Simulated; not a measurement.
## Run report: C5H8OS, frequency calculation

- system: C5H8OS, SMILES O=C1CCSCC1
- method: HF/3-21G, RHF

The geometry was optimised with HF/3-21G. Figures and captions count atoms from 1; the log counts them from 0 in places.

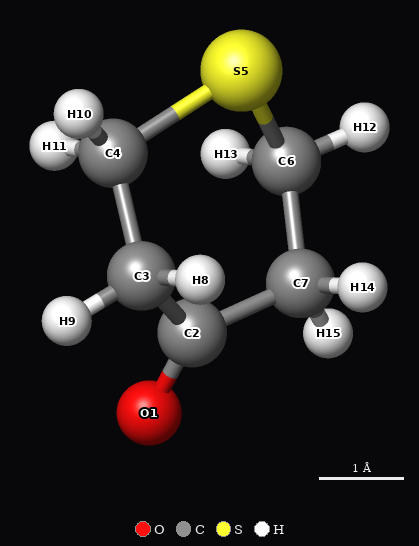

The structure as given in the input (ball-and-stick view, seen at an oblique angle; atoms are numbered from 1 in the order of the input). Bond lengths as drawn: C–C 1.52 to 1.54 Å, C–H 1.08 Å, C–O 1.21 Å and C–S 1.88 Å.

## The input
```yaml
crystal:
  periodic: [false, false, false]
  atoms:
    - {symbol: O, position_ang: [-0.049776, -1.629524, -1.752545]}
    - {symbol: C, position_ang: [0.000036, -1.040111, -0.695290]}
    - {symbol: C, position_ang: [-1.246426, -0.718210, 0.108187]}
    - {symbol: C, position_ang: [-1.424559, 0.795853, 0.307293]}
    - {symbol: S, position_ang: [0.017886, 1.537536, 1.266556]}
    - {symbol: C, position_ang: [1.367913, 0.936215, 0.097472]}
    - {symbol: C, position_ang: [1.313958, -0.589513, -0.084196]}
    - {symbol: H, position_ang: [-1.176452, -1.195767, 1.078963]}
    - {symbol: H, position_ang: [-2.096956, -1.120887, -0.426853]}
    - {symbol: H, position_ang: [-2.304264, 1.004054, 0.896039]}
    - {symbol: H, position_ang: [-1.503591, 1.310008, -0.639014]}
    - {symbol: H, position_ang: [2.300354, 1.235502, 0.550054]}
    - {symbol: H, position_ang: [1.253339, 1.448584, -0.846165]}
    - {symbol: H, position_ang: [1.437439, -1.064380, 0.882560]}
    - {symbol: H, position_ang: [2.111099, -0.909372, -0.743042]}
basis:
  gaussian:
    orbitals: 3-21G.json
hamiltonian:
  xc: hf
phonons:
  temperatures: {t_min: 298.15, t_max: 298.15, t_step: 1}
```

Machine: 4 threads of Intel Xeon @ 2.50GHz (Skylake/Cascade Lake), 256 GiB of memory available, shared host.

Run as:
```bash
dft run input.yaml --threads 4 --pin off --max-ram 12180MiB --events-out events.jsonl --progress --plain --runs-dir runs
```

## Log
```
Functional definition: HF
  name "HF"
  exchange = exact_x
  correlation = 0
1114 factors; integrals over basis functions are off by at most 5.0e-4 eV
mean field evaluation 1: about -18035.0911 eV, gradient 3.7e1 eV
mean field evaluation 2: about -18035.5527 eV, gradient 3.8e1 eV
mean field evaluation 4: about -18039.0713 eV, gradient 4.0e0 eV
mean field evaluation 8: about -18039.1537 eV, gradient 1.7e-1 eV
mean field -18039.15385783 eV, -662.9266768976 hartree, gradient 4.6e-5 eV, S^2 0.000000; 0 other end points of the search recorded, 0 dependent functions left out
the calculation of the forces begins
reference -18039.15385783 eV, -662.9266768976 hartree; 31, 31 occupied and 52, 52 virtual orbitals, 1114 factors
these checks for a lower state are left out or cut short: stability, starts, cluster_reference, orbital_swaps, neighbouring_geometries, increment
1114 factors; integrals over basis functions are off by at most 5.0e-4 eV
mean field evaluation 16: about -18039.1509 eV, gradient 9.7e-1 eV
mean field -18039.15363878 eV, -662.9266688478 hartree, gradient 1.5e-6 eV, S^2 0.000000; 0 other end points of the search recorded, 0 dependent functions left out
[... from here on the field's lines of each further geometry are left out, up to the last ...]
the calculation of the forces begins
reference -18039.15376510 eV, -662.9266734897 hartree; 31, 31 occupied and 52, 52 virtual orbitals, 1114 factors
these checks for a lower state are left out or cut short: stability, starts, cluster_reference, orbital_swaps, neighbouring_geometries, increment
1114 factors; integrals over basis functions are off by at most 5.0e-4 eV
mean field evaluation 448: about -18039.1538 eV, gradient 1.7e-6 eV
mean field -18039.15376448 eV, -662.9266734670 hartree, gradient 1.5e-6 eV, S^2 0.000000; 0 other end points of the search recorded, 0 dependent functions left out
the calculation of the forces begins
reference -18039.15376448 eV, -662.9266734670 hartree; 31, 31 occupied and 52, 52 virtual orbitals, 1114 factors
Total energy: -18039.15385783 eV, -662.9266768976 hartree
Atom 0 at    -0.049776    -1.629524    -1.752545 Å, force     0.000018     0.000968     0.000888 eV/Å
Atom 1 at     0.000036    -1.040111    -0.695290 Å, force    -0.000016    -0.002032    -0.001571 eV/Å
Atom 2 at    -1.246426    -0.718210     0.108187 Å, force     0.000394     0.000877     0.000526 eV/Å
Atom 3 at    -1.424559     0.795853     0.307293 Å, force    -0.000705     0.000165    -0.000231 eV/Å
Atom 4 at     0.017886     1.537536     1.266556 Å, force    -0.000030    -0.000851    -0.000965 eV/Å
Atom 5 at     1.367913     0.936215     0.097472 Å, force     0.000643     0.000233    -0.000332 eV/Å
Atom 6 at     1.313958    -0.589513    -0.084196 Å, force    -0.000397     0.000837     0.000585 eV/Å
Atom 7 at    -1.176452    -1.195767     1.078963 Å, force     0.000413    -0.000803     0.000831 eV/Å
Atom 8 at    -2.096956    -1.120887    -0.426853 Å, force    -0.001049    -0.000119    -0.000343 eV/Å
Atom 9 at    -2.304264     1.004054     0.896039 Å, force    -0.000542     0.000230    -0.000117 eV/Å
Atom 10 at    -1.503591     1.310008    -0.639014 Å, force    -0.000059     0.000529     0.000276 eV/Å
Atom 11 at     2.300354     1.235502     0.550054 Å, force     0.000492     0.000282    -0.000195 eV/Å
Atom 12 at     1.253339     1.448584    -0.846165 Å, force     0.000047     0.000535     0.000268 eV/Å
Atom 13 at     1.437439    -1.064380     0.882560 Å, force    -0.000202    -0.000834     0.000877 eV/Å
Atom 14 at     2.111099    -0.909372    -0.743042 Å, force     0.000993    -0.000017    -0.000496 eV/Å
Dipole moment:     0.010488     0.075174     0.189867 e Å
Vibrations: 92.32 200.88 254.65 347.16 411.84 490.50 522.05 655.85 699.31 718.30 809.36 850.03 1006.65 1029.55 1044.86 1050.90 1135.66 1211.00 1249.22 1328.98 1355.47 1384.26 1430.33 1455.73 1480.31 1494.56 1618.93 1628.70 1632.79 1639.03 1935.69 3224.40 3229.84 3258.93 3260.21 3282.33 3284.89 3322.33 3322.75 cm⁻¹, zero-point energy 3.617272 eV
```

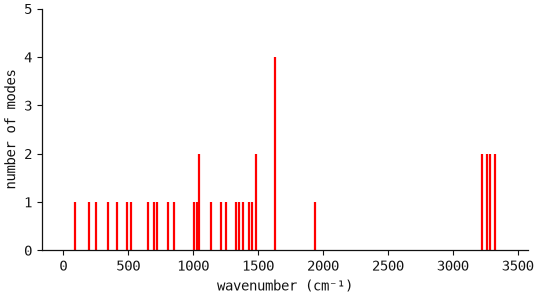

Harmonic vibrational wavenumbers from the force constants; neighbouring modes closer than 15 cm⁻¹ are counted in one stick. 39 modes from 92 to 3323 cm⁻¹, none imaginary.

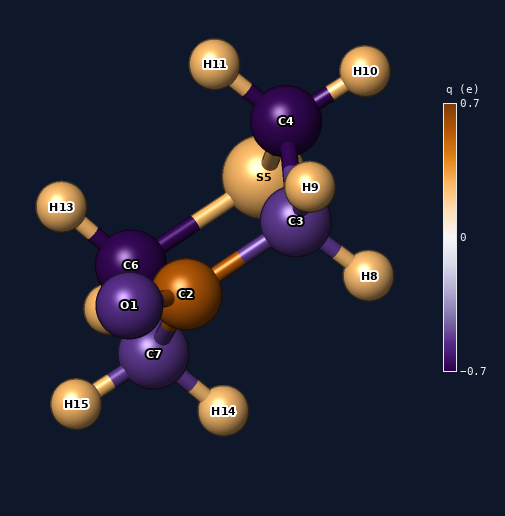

Mulliken charges, as the colour of each atom (ball-and-stick view, seen at a tilt; atoms are numbered from 1 in the order of the input). By element: O −0.54, C −0.67 to +0.56, S +0.27 and H +0.25 to +0.27 e.

## Key numbers

| quantity | value |
| --- | --- |
| outcome | converged |
| total energy | −662.926677 hartree |
| basis functions | 83 |
| largest force | 0.003 eV/Å |
| zero-point energy | 0.132932 hartree |
| dipole moment | 0.98 D |
| wavenumbers, lowest and highest | 92 and 3323 cm⁻¹ |
| wall time | 57 s (CPU time 3.4 min) |
| peak memory | 0.21 GiB |
